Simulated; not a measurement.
Single-point calculation of C2H2FNS

The run: single-point calculation of C2H2FNS. Method and program: wB97M-V/6-31G*, RKS.

A bond length was changed on purpose from its optimised value.

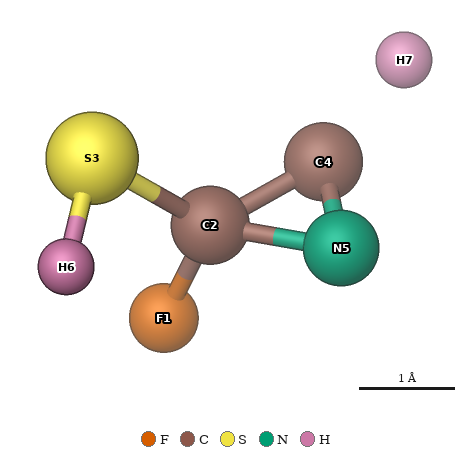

Figure 1. The input geometry (ball-and-stick view, seen at a tilt; atoms are numbered from 1 in the order of the input). Sticks are drawn by distance; a stretched bond gets none, so the picture shows separate pieces.

### The input
```yaml
basis:
  gaussian:
    orbitals: 6-31G_st_-spherical.json
crystal:
  periodic: [false, false, false]
  atoms:
    - {symbol: F, position_ang: [-0.673422, -1.687868, 0.488872]}
    - {symbol: C, position_ang: [0.097078, -0.567668, 0.390972]}
    - {symbol: S, position_ang: [0.619978, 0.042532, 1.967172]}
    - {symbol: C, position_ang: [-0.026722, 0.231732, -0.777328]}
    - {symbol: N, position_ang: [0.965578, -0.542168, -0.797228]}
    - {symbol: H, position_ang: [1.329078, -1.052168, 2.294972]}
    - {symbol: H, position_ang: [-0.768000, 1.323700, -1.722600]}
hamiltonian:
  xc: {name: wB97M-V}
accuracy: high
output:
  orbitals: {seedname: orbitals}
```

Machine: 1 thread of Arm Neoverse V1, 24 GiB of memory available, shared host.

Launched with:
```bash
dft run run.yaml --threads 1 --pin off --max-ram 2610MiB --events-out events.jsonl --progress --plain --runs-dir runs
```

### Output
```
Functional definition: wB97M-V
  name "wB97M-V"
  parameter omega = 0.3/bohr
  parameter cx = 0.15
  parameter cx01 = 1.007
  parameter cx10 = 0.259
  parameter css00 = 0.443
  parameter css04 = -1.437
  parameter css10 = -4.535
  parameter css20 = -3.390
  parameter css43 = 4.278
  parameter cos00 = 1.000
  parameter cos10 = 1.358
  parameter cos20 = 2.924
  parameter cos21 = -8.812
  parameter cos60 = -1.390
  parameter cos61 = 9.142
  parameter b = 6.0
  parameter c = 0.01
  gx(w, u) = 1 - cx + cx01*u + cx10*w
  gss(w, u) = css00 + css04*u^4 + css10*w + css20*w^2 + css43*w^4*u^3
  gos(w, u) = cos00 + cos10*w + (cos20 + cos21*u)*w^2 + (cos60 + cos61*u)*w^6
  exchange = spin_sum(e_x_unif_sr(omega)*gx(b97_w, b97_u_x)) + cx*exact_x_sr(omega) + exact_x_lr(omega)
  correlation = spin_sum(e_c_pw_mod_same_spin*gss(b97_w, b97_u_same))
      + integral(e_c_pw_mod_opposite_spin*gos(b97_w_opposite, b97_u_opposite)) + vv10(b, c)
1805 factors; integrals over basis functions are off by at most 3.6e-9 eV
325 factors; integrals over basis functions are off by at most 1.9e-9 eV
mean field evaluation 1: about -17137.7178 eV, gradient 3.7e1 eV
mean field evaluation 2: about -17137.5581 eV, gradient 4.2e1 eV
mean field evaluation 4: about -17140.7940 eV, gradient 2.0e0 eV
mean field evaluation 8: about -17140.9606 eV, gradient 1.3e-1 eV
mean field evaluation 16: about -17140.9607 eV, gradient 2.0e-4 eV
mean field -17140.96073791 eV, -629.9186885577 hartree, gradient 3.2e-8 eV, S^2 0.000000; 0 other end points of the search recorded, 0 dependent functions left out
reference -17140.96074094 eV, -629.9186886691 hartree; 23, 23 occupied and 55, 55 virtual orbitals, 1805 factors
Total energy: -17140.96074094 eV, -629.9186886691 hartree
```

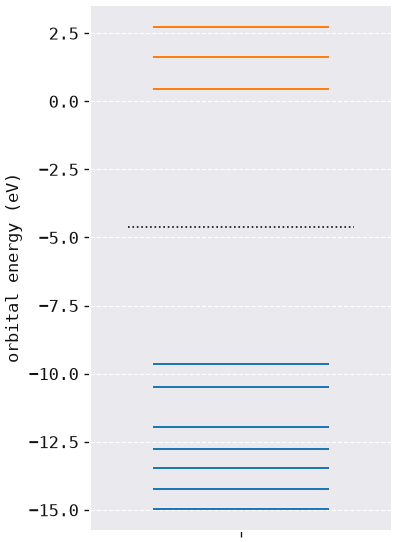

Figure 2. Orbital energies near the frontier; the dotted line parts filled from empty levels, and levels within 0.02 eV of each other stand side by side. Highest filled −9.64 eV, lowest empty 0.45 eV, 10.09 eV apart.

### Results in brief

| quantity | value |
| --- | --- |
| outcome | converged |
| total energy | −629.918689 hartree |
| basis functions | 78 |
| SCF solution under orbital rotations | stable |
| HOMO | −9.64 eV |
| LUMO | 0.45 eV |
| wall time | 68 s |
| peak memory | 0.49 GiB |
